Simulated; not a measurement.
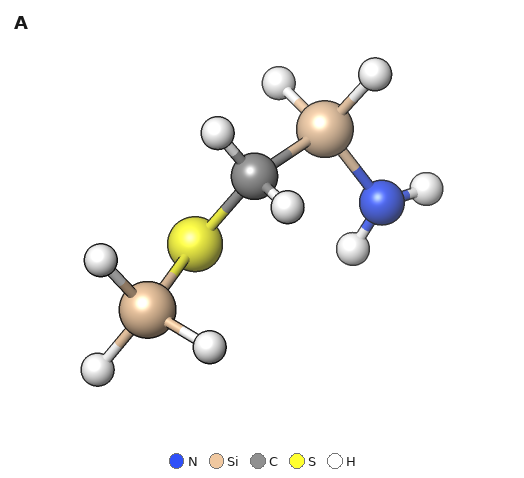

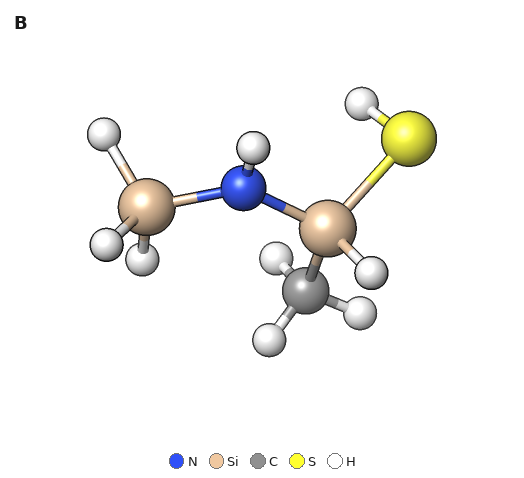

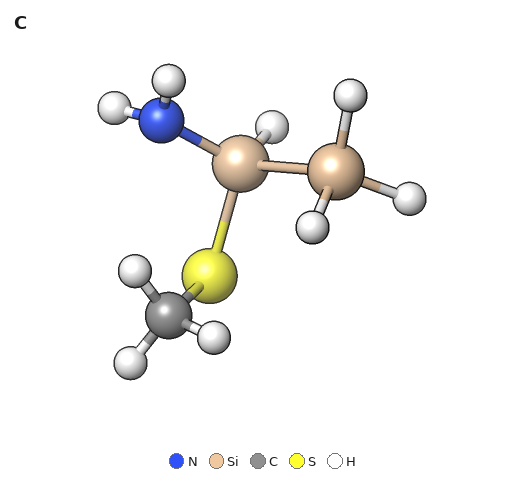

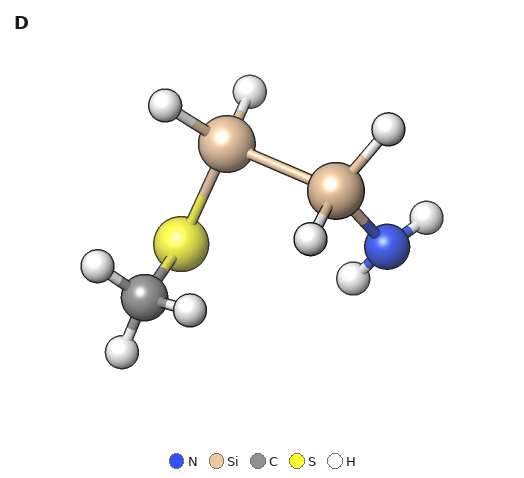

4 stationary structures of one formula. Geometries: PBE-D4/def2-SVP. Electronic energies: PBE-D4/def2-SVP, without zero-point energy. No frequency run is at hand to confirm each as a minimum. Each is one conformer, not always the lowest.

Question: Are they conformers, stereoisomers or constitutional isomers?

Answer: They are constitutional isomers of CH9NSSi2: A `N[SiH2]CS[SiH3]`, B `C[Si@@H](S)N[SiH3]`, C `CS[Si@@H](N)[SiH3]`, D `CS[SiH2][SiH2]N`.

Question: Which structure is the most stable?

Answer: B is lowest; C lies 0.945 eV above it, D lies 1.110 eV above it, A lies 1.225 eV above it.

Run times: 4 timed runs behind this (inputs of 14 atoms) took 25 to 43 s of wall time each, on 2 threads of AMD EPYC 7R13. The hosts were shared with other jobs. The program was a development build.
